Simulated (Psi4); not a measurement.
## Energy and gradient calculation of S2F2

System: S2F2 (Difluorodisulfane), SMILES FSSF.
Method: wB97X-D/6-31G*, RKS (Psi4 1.11).

The geometry comes from this level: GFN2-xTB.

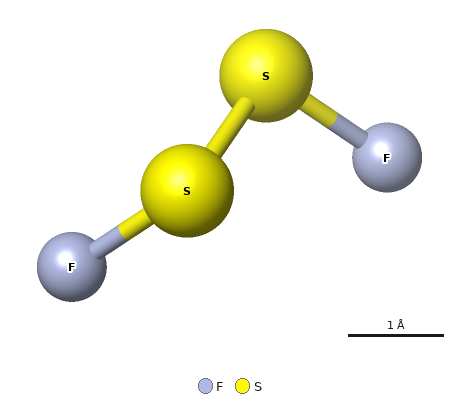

Fig. 1: The structure as given in the input (ball-and-stick view, seen at a tilt). Bond lengths as drawn: F–S 1.69 Å and S–S 1.92 Å.

### Input file (calc.py)
```python
import psi4

psi4.set_memory(1600000000)
psi4.set_num_threads(1)
psi4.core.set_output_file('psi4.out', False)

m = psi4.geometry("""
0 1
F     -1.807340    -0.221690    -0.627860
S     -0.459150     0.805490    -0.623660
S      1.055580    -0.303530    -0.217800
F      1.210900    -0.280260     1.469320
symmetry c1
""")

options = {'basis': '6-31G*', 'scf_type': 'df'}
psi4.set_options(options)

e_tot, wfn = psi4.gradient("wb97x-d", return_wfn=True)
print('gradient / Eh bohr^-1')
print(e_tot.np.round(6))
print(f'energy = {wfn.energy():.10f} Eh')
for k, v in sorted(psi4.core.scalar_variables().items()):
    print(f'{k:45s} {v:18.10f}')
```

Machine: 1 thread of Intel Xeon (Sapphire Rapids), 16 GiB of memory available, shared host.

Launch command:
```bash
python calc.py
```

### Log
```
gradient() will perform analytic gradient computation.

   => Loading Basis Set <=

    Name: 6-31G*
    Role: ORBITAL
    Keyword: BASIS

   => WB97X-D: Empirical Dispersion <=

    Chai and Head-Gordon Dispersion Correction

        s6 =       1.000000

         ---------------------------------------------------------
                                   SCF
                              RKS Reference
                        1 Threads,   1525 MiB Core
         ---------------------------------------------------------

  ==> Geometry <==

    Molecular point group: c1
    Full point group: C1

    Geometry (in Angstrom), charge = 0, multiplicity = 1:

       Center              X                  Y                   Z               Mass
    ------------   -----------------  -----------------  -----------------  -----------------
         F           -1.883243696491    -0.285574557323    -0.520770328704    18.998403162730
         S           -0.535053696491     0.741605442677    -0.516570328704    31.972071174400
         S            0.979676303509    -0.367414557323    -0.110710328704    31.972071174400
         F            1.134996303509    -0.344144557323     1.576409671296    18.998403162730

  Running in c1 symmetry.

  Rotational constants: A =      0.34392  B =      0.08999  C =      0.08386 [cm^-1]
  Rotational constants: A =  10310.58077  B =   2697.93653  C =   2514.01824 [MHz]
  Nuclear repulsion =  224.834004591039388

  Charge       = 0
  Multiplicity = 1
  Electrons    = 50
  Nalpha       = 25
  Nbeta        = 25

  ==> Algorithm <==

  SCF Algorithm Type is DF.
  DIIS enabled.
  MOM disabled.
  Fractional occupation disabled.
  Guess Type is SAD.
  Energy threshold   = 1.00e-08
  Density threshold  = 1.00e-08
  Integral threshold = 1.00e-12

  ==> Primary Basis <==

  Basis Set: 6-31G*
    Blend: 6-31G*
    Number of shells: 28
    Number of basis functions: 68
    Number of Cartesian functions: 68
    Spherical Harmonics?: false
    Max angular momentum: 2

  ==> DFT Potential <==

   => LibXC <=

    Version 7.1.2

   => Composite Functional: WB97X-D <=

    wB97X-D Hyb-GGA Exchange-Correlation Functional

    Deriv               =              1
    GGA                 =           TRUE
    Meta                =          FALSE

    Exchange Hybrid     =           TRUE
    MP2 Hybrid          =          FALSE

   => Exchange-Correlation Functionals <=

    1.0000   wB97X-D range-separated functional

   => Exact (HF) Exchange <=

    0.7780            HF,LR [omega = 0.2000]
    0.2220               HF

   => LibXC Density Thresholds  <==

    XC_HYB_GGA_XC_WB97X_D:  1.00E-14

   => Molecular Quadrature <=

    Radial Scheme          =       TREUTLER
    Pruning Scheme         =           NONE
    Nuclear Scheme         =       TREUTLER

    Blocking Scheme        =         OCTREE
    BS radius alpha        =              1
    Pruning alpha          =              1
    Radial Points          =             75
    Spherical Points       =            302
    Total Points           =          85235
    Total Blocks           =            696
    Max Points             =            256
    Max Functions          =             66
    Weights Tolerance      =       1.00E-15

   => Loading Basis Set <=

    Name: (6-31G* AUX)
    Role: JKFIT
    Keyword: DF_BASIS_SCF

  ==> Integral Setup <==

  DFHelper Memory: AOs need 0.045 GiB; user supplied 0.987 GiB.
  SCF_SUBTYPE=INCORE selected. In-core MEM_DF algorithm will be used.
  Using in-core AOs.

  ==> MemDFJK: Density-Fitted J/K Matrices <==

    J tasked:                   Yes
    K tasked:                   Yes
    wK tasked:                  Yes
    Omega:                2.000E-01
    Memory [MiB]:              1011
    Algorithm:                 Core
    Schwarz Cutoff:           1E-12
    Mask sparsity (%):       2.5087
    Fitting Condition:        1E-10

   => Auxiliary Basis Set <=

  Basis Set: (6-31G* AUX)
    Blend: CC-PVDZ-JKFIT
    Number of shells: 120
    Number of basis functions: 422
    Number of Cartesian functions: 422
    Spherical Harmonics?: false
    Max angular momentum: 3

  Cached 100.0% of DFT collocation blocks in 0.130 [GiB].

  Minimum eigenvalue in the overlap matrix is 8.6791546741E-03.
  Reciprocal condition number of the overlap matrix is 1.7405575182E-03.
    Using symmetric orthogonalization.

  ==> Pre-Iterations <==

  SCF Guess: Superposition of Atomic Densities via on-the-fly atomic UHF (no occupation information).

   -------------------------
    Irrep   Nso     Nmo
   -------------------------
     A         68      68
   -------------------------
    Total      68      68
   -------------------------

  ==> Iterations <==

                           Total Energy        Delta E     RMS |[F,P]|

   @DF-RKS iter SAD:  -995.51707488299803   -9.95517e+02   0.00000e+00
   @DF-RKS iter   1:  -995.82921571234544   -3.12141e-01   6.51674e-03 DIIS/ADIIS
   @DF-RKS iter   2:  -995.78664616969081    4.25695e-02   8.78977e-03 DIIS/ADIIS
   @DF-RKS iter   3:  -995.90270925543632   -1.16063e-01   4.62361e-04 DIIS/ADIIS
   @DF-RKS iter   4:  -995.90338614821951   -6.76893e-04   1.39139e-04 DIIS/ADIIS
   @DF-RKS iter   5:  -995.90350667542737   -1.20527e-04   3.94345e-05 DIIS
   @DF-RKS iter   6:  -995.90352517496979   -1.84995e-05   1.43630e-05 DIIS
   @DF-RKS iter   7:  -995.90352830910956   -3.13414e-06   7.20014e-06 DIIS
   @DF-RKS iter   8:  -995.90352842639777   -1.17288e-07   2.40058e-06 DIIS
   @DF-RKS iter   9:  -995.90352844207075   -1.56730e-08   3.73335e-07 DIIS
   @DF-RKS iter  10:  -995.90352844270342   -6.32667e-10   1.20234e-07 DIIS
   @DF-RKS iter  11:  -995.90352844275867   -5.52518e-11   5.21401e-08 DIIS
   @DF-RKS iter  12:  -995.90352844276924   -1.05729e-11   1.22478e-08 DIIS
   @DF-RKS iter  13:  -995.90352844276902    2.27374e-13   2.90005e-09 DIIS
  Energy and wave function converged.

  ==> Post-Iterations <==

   Electrons on quadrature grid:
      Ntotal   =   49.9999549234 ; deviation = -4.508e-05

    Orbital Energies [Eh]
    ---------------------

    Doubly Occupied:

       1A    -89.159735     2A    -89.159595     3A    -24.835273
       4A    -24.835189     5A     -8.173237     6A     -8.173051
       7A     -6.125472     8A     -6.125237     9A     -6.119534
      10A     -6.119088    11A     -6.111766    12A     -6.111619
      13A     -1.292222    14A     -1.287747    15A     -0.960783
      16A     -0.764134    17A     -0.614046    18A     -0.569052
      19A     -0.558003    20A     -0.524594    21A     -0.523480
      22A     -0.505151    23A     -0.439872    24A     -0.381629
      25A     -0.379306

    Virtual:

      26A     -0.001049    27A      0.002602    28A      0.053514
      29A      0.304799    30A      0.354470    31A      0.393312
      32A      0.405848    33A      0.408656    34A      0.445475
      35A      0.449529    36A      0.535845    37A      0.627859
      38A      0.628949    39A      0.723307    40A      0.780072
      41A      0.812019    42A      0.863341    43A      0.893413
      44A      0.971325    45A      0.973372    46A      1.249379
      47A      1.252596    48A      1.311776    49A      1.331657
      50A      1.342353    51A      1.370850    52A      1.398495
      53A      1.668586    54A      1.741916    55A      1.927606
      56A      1.928090    57A      1.929139    58A      1.948594
      59A      2.002641    60A      2.003046    61A      2.011819
      62A      2.024339    63A      2.564505    64A      2.573617
      65A      3.859198    66A      3.906765    67A      4.045160
      68A      4.062242

    Final Occupation by Irrep:
              A
    DOCC [    25 ]
    NA   [    25 ]
    NB   [    25 ]

  @DF-RKS Final Energy:  -995.90352844276902

   => Energetics <=

    Nuclear Repulsion Energy =            224.8340045910393883
    One-Electron Energy =               -1825.7718309656265774
    Two-Electron Energy =                 657.4260361690896843
    DFT Exchange-Correlation Energy =     -52.3913227479684238
    Empirical Dispersion Energy =          -0.0004154893032527
    VV10 Nonlocal Energy =                  0.0000000000000000
    Total Energy =                       -995.9035284427690158

Computation Completed

Properties will be evaluated at   0.000000,   0.000000,   0.000000 [a0]

Properties computed using the SCF density matrix

 Multipole Moments:

 ------------------------------------------------------------------------------------
     Multipole            Electronic (a.u.)      Nuclear  (a.u.)        Total (a.u.)
 ------------------------------------------------------------------------------------

 L = 1.  Multiply by 2.5417464519 to convert [e a0] to [Debye]
 Dipole X            :         -0.3515913            0.7175955            0.3660042
 Dipole Y            :         -0.2981212            0.6039227            0.3058015
 Dipole Z            :          0.4983698           -1.0123951           -0.5140254
 Magnitude           :                                                    0.7012101

 ------------------------------------------------------------------------------------

	total time  =          5 seconds =       0.08 minutes

         ------------------------------------------------------------
                                   SCF GRAD
         ------------------------------------------------------------

  ==> Geometry <==

    Molecular point group: c1
    Full point group: C1

    Geometry (in Angstrom), charge = 0, multiplicity = 1:

       Center              X                  Y                   Z               Mass
    ------------   -----------------  -----------------  -----------------  -----------------
         F           -1.883243696491    -0.285574557323    -0.520770328704    18.998403162730
         S           -0.535053696491     0.741605442677    -0.516570328704    31.972071174400
         S            0.979676303509    -0.367414557323    -0.110710328704    31.972071174400
         F            1.134996303509    -0.344144557323     1.576409671296    18.998403162730

  Nuclear repulsion =  224.834004591039388

  ==> Basis Set <==

  Basis Set: 6-31G*
    Blend: 6-31G*
    Number of shells: 28
    Number of basis functions: 68
    Number of Cartesian functions: 68
    Spherical Harmonics?: false
    Max angular momentum: 2

  ==> DFJKGrad: Density-Fitted SCF Gradients <==

    Gradient:                    1
    J tasked:                  Yes
    K tasked:                  Yes
    wK tasked:                 Yes
    Omega:               2.000E-01
    Integrals threads:           1
    Memory [MiB]:             1144
    Schwarz Cutoff:          1E-12
    Fitting Condition:       1E-10

   => Auxiliary Basis Set <=

  Basis Set: (6-31G* AUX)
    Blend: CC-PVDZ-JKFIT
    Number of shells: 120
    Number of basis functions: 422
    Number of Cartesian functions: 422
    Spherical Harmonics?: false
    Max angular momentum: 3

  ==> DFT Potential <==

   => LibXC <=

    Version 7.1.2

   => Composite Functional: WB97X-D <=

    wB97X-D Hyb-GGA Exchange-Correlation Functional

    Deriv               =              1
    GGA                 =           TRUE
    Meta                =          FALSE

    Exchange Hybrid     =           TRUE
    MP2 Hybrid          =          FALSE

   => Exchange-Correlation Functionals <=

    1.0000   wB97X-D range-separated functional

   => Exact (HF) Exchange <=

    0.7780            HF,LR [omega = 0.2000]
    0.2220               HF

   => LibXC Density Thresholds  <==

    XC_HYB_GGA_XC_WB97X_D:  1.00E-14

   => Molecular Quadrature <=

    Radial Scheme          =       TREUTLER
    Pruning Scheme         =           NONE
    Nuclear Scheme         =       TREUTLER

    Blocking Scheme        =         OCTREE
    BS radius alpha        =              1
    Pruning alpha          =              1
    Radial Points          =             75
    Spherical Points       =            302
    Total Points           =          85235
    Total Blocks           =            696
    Max Points             =            256
    Max Functions          =             66
    Weights Tolerance      =       1.00E-15

  -Total Gradient:
     Atom            X                  Y                   Z
    ------   -----------------  -----------------  -----------------
       1       -0.016790220515    -0.013850978059    -0.000451126185
       2        0.017292574198     0.014396800297     0.001415867128
       3       -0.002070474862    -0.001934037860    -0.022344757990
       4        0.001549204578     0.001362005805     0.021461106973

	total time  =          1 seconds =       0.02 minutes
```

### Standard output
```
gradient / Eh bohr^-1
[[-0.01679  -0.013851 -0.000451]
 [ 0.017293  0.014397  0.001416]
 [-0.00207  -0.001934 -0.022345]
 [ 0.001549  0.001362  0.021461]]
energy = -995.9035284428 Eh
CURRENT ENERGY                                   -995.9035284428
CURRENT REFERENCE ENERGY                         -995.9035284428
DD SOLVATION ENERGY                                 0.0000000000
DFT FUNCTIONAL TOTAL ENERGY                      -995.9031129535
DFT TOTAL ENERGY                                 -995.9035284428
DFT VV10 ENERGY                                     0.0000000000
DFT XC ENERGY                                     -52.3913227480
DISPERSION CORRECTION ENERGY                       -0.0004154893
GRID ELECTRONS ALPHA                               24.9999774617
GRID ELECTRONS BETA                                24.9999774617
GRID ELECTRONS TOTAL                               49.9999549234
NUCLEAR REPULSION ENERGY                          224.8340045910
ONE-ELECTRON ENERGY                             -1825.7718309656
PCM POLARIZATION ENERGY                             0.0000000000
PE ENERGY                                           0.0000000000
SCF ITERATION ENERGY                             -995.9035284428
SCF ITERATIONS                                     13.0000000000
SCF TOTAL ENERGY                                 -995.9035284428
TWO-ELECTRON ENERGY                               657.4260361691
WB97X-D DISPERSION CORRECTION ENERGY               -0.0004154893
XC GRID RADIAL POINTS                              75.0000000000
XC GRID SPHERICAL POINTS                          302.0000000000
XC GRID TOTAL POINTS                            85235.0000000000
```

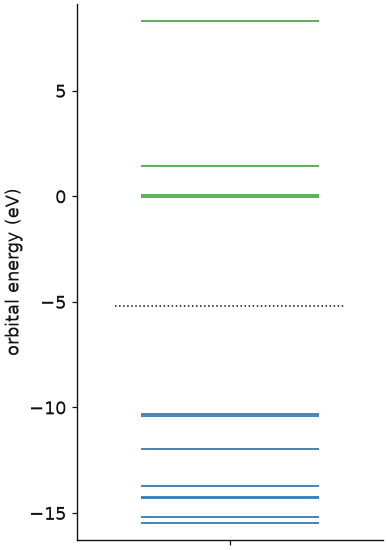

Fig. 2: Orbital energies near the frontier; the dotted line parts filled from empty levels, and levels within 0.02 eV of each other stand side by side. Highest filled −10.32 eV, lowest empty −0.03 eV, 10.29 eV apart.

### Summary

```csv
quantity,value
outcome,converged
total energy,−995.903528 hartree
dispersion energy,−0.000415 hartree
basis functions,68
largest force,1.159 eV/Å
HOMO,−10.32 eV
LUMO,−0.03 eV
dipole moment,1.78 D
wall time,7.5 s
peak memory,0.38 GiB
```
